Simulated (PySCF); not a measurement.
# HCl: geometry relaxation

System: HCl.
Method: RKS PBE0-D4/def2-TZVP, density fitting (PySCF 2.14.0).

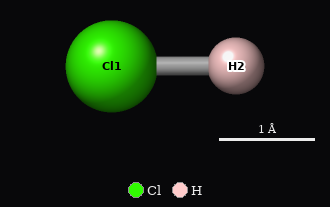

Fig. 1: The input geometry (ball-and-stick view, seen at a tilt; atoms are numbered from 1 in the order of the input). Bond lengths as drawn: Cl–H 1.31 Å.

## Input
```python
import json, numpy as np
from pyscf import gto, scf, dft, mp, cc
EV, BOHR = 27.211386245988, 0.529177210903
mol = gto.M(atom="""
Cl 2.319345 -1.096605 -0.645364
H 1.170230 -0.560380 -0.328200
""", basis="def2-tzvp", charge=0, spin=0, max_memory=8670, verbose=0)
def mean_field(mol, dm=None):
    mf = dft.RKS(mol, xc="pbe0").density_fit()
    mf.conv_tol = 1e-9; mf.grids.level = 4
    mf.kernel(dm0=dm)
    if not mf.converged: mf = mf.newton().run(mf.mo_coeff, mf.mo_occ)
    assert mf.converged
    return mf
def d4(mol):
    from pyscf.dispersion.dftd4 import DFTD4Dispersion
    real = gto.M(atom=[(mol.atom_pure_symbol(i), mol.atom_coord(i)) for i in range(2)], unit='B', charge=mol.charge, spin=None, basis='def2-svp', verbose=0)
    r = DFTD4Dispersion(real, xc="pbe0", atm=True).get_dispersion(grad=True); return r["energy"], r["gradient"]
def energy_and_gradient(mol, dm=None):
    mf = mean_field(mol, dm); e, g = d4(mol)
    return mf, (mf.e_tot + e) * EV, (mf.nuc_grad_method().kernel()[:2] + g) * EV / BOHR
out = {}
# rational-function steps on a BFGS-updated Hessian; the first Hessian (eV/A^2) comes from GFN2-xTB
H = np.load("h0.npy"); x = mol.atom_coords(unit="A").ravel(); dm = old = None; trust = 0.2; steps = []
for it in range(90):
    mol.set_geom_(x.reshape(-1, 3), unit="A"); mf, e, g = energy_and_gradient(mol, dm); g = g.ravel(); dm = mf.make_rdm1()
    print(f"relax step {it + 1}: E = {e:.6f} eV, largest force component {abs(g).max():.4f} eV/A", flush=True); steps.append([e, x.reshape(-1, 3).tolist(), (-g).reshape(-1, 3).tolist()])
    if abs(g).max() < 0.008: out['converged'] = True; break
    if old is not None:
        s, z = x - old[0], g - old[1]
        if s @ z > 1e-8: H = H + np.outer(z, z) / (s @ z) - np.outer(H @ s, H @ s) / (s @ H @ s)
        trust = max(0.03, trust / 2) if e > old[2] + 1e-4 else min(0.35, trust * 1.3)
    w, V = np.linalg.eigh(H); w = np.maximum(abs(w), 0.08); f = V.T @ g; M = np.diag(np.append(w, 0.0)); M[-1, :-1] = M[:-1, -1] = f
    dx = V @ (-f / (w - np.linalg.eigvalsh(M)[0])); big = np.linalg.norm(dx.reshape(-1, 3), axis=1).max(); dx *= min(1, trust / big)
    old = (x, g, e); x = x + dx
out.update(energy=e, forces=steps[-1][2], positions=steps[-1][1], steps=steps)
out['s2'] = mf.spin_square()[0]; out['nelec'] = mol.nelec
print(f"Total energy {out['energy']:.6f} eV, <S^2> {out['s2']:.4f}")
json.dump(out, open("out.json", "w"), default=float)
```

Command:
```bash
OMP_NUM_THREADS=4 python run.py
```

## What the program printed
```
relax step 1: E = -12535.309278 eV, largest force component 0.7449 eV/A
relax step 2: E = -12535.317179 eV, largest force component 0.4823 eV/A
relax step 3: E = -12535.321537 eV, largest force component 0.0358 eV/A
relax step 4: E = -12535.321563 eV, largest force component 0.0016 eV/A
```

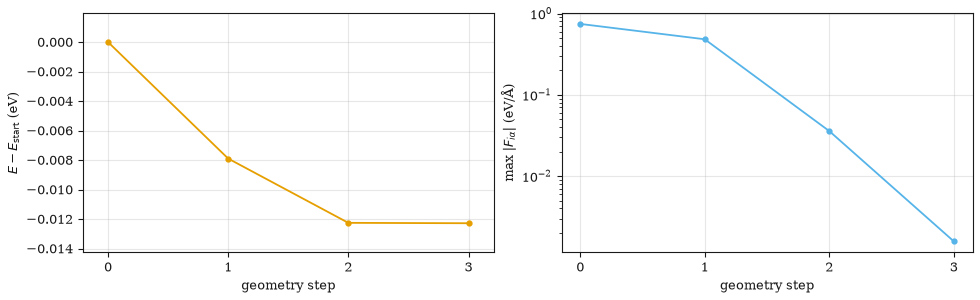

Fig. 2: Progress of the relaxation, step by step (the first geometry is step 0 here and step 1 in the log). After 3 geometry steps the energy has fallen by 0.012 eV. The largest force component goes from 0.74 to 0.0016 eV/Å. The largest moves after the best rigid fit, 0.014 Å, are those of Cl1 and H2. Largest moves by element: H 0.014 Å, Cl 0.014 Å. Among the contacts that change: Cl1–H2 1.307 → 1.279 Å. (Atoms are counted from 1 in the order of the input.)

```
Total energy -12535.321563 eV, <S^2> 0.0000
```

## Trajectory as extended XYZ (Å, eV, eV/Å), 4 frames, from step=1 to step=4
```
2
Properties=species:S:1:pos:R:3:forces:R:3 step=1 energy=-12535.30928
Cl    2.3193   -1.0966   -0.6454   -0.7449   0.3476   0.2056
H     1.1702   -0.5604   -0.3282    0.7449  -0.3476  -0.2056
2
Properties=species:S:1:pos:R:3:forces:R:3 step=2 energy=-12535.31718
Cl    2.2998   -1.0876   -0.6400    0.4823  -0.2252  -0.1332
H     1.1899   -0.5694   -0.3335   -0.4823   0.2252   0.1332
2
Properties=species:S:1:pos:R:3:forces:R:3 step=3 energy=-12535.32154
Cl    2.3075   -1.0912   -0.6422   -0.0358   0.0167   0.0099
H     1.1823   -0.5657   -0.3314    0.0358  -0.0167  -0.0099
2
Properties=species:S:1:pos:R:3:forces:R:3 step=4 energy=-12535.32156
Cl    2.3070   -1.0909   -0.6421   -0.0016   0.0007   0.0004
H     1.1829   -0.5660   -0.3316    0.0016  -0.0007  -0.0004
```

## Results in brief

```csv
quantity,value
outcome,converged
total energy,−12535.3216 eV
largest force (length of the vector) at the end,0.002 eV/Å
hardware,"4 threads of Arm Neoverse V1, 23 GiB of memory available, shared host"
wall time,2.3 s (CPU time 5.2 s)
peak memory,0.35 GiB
```
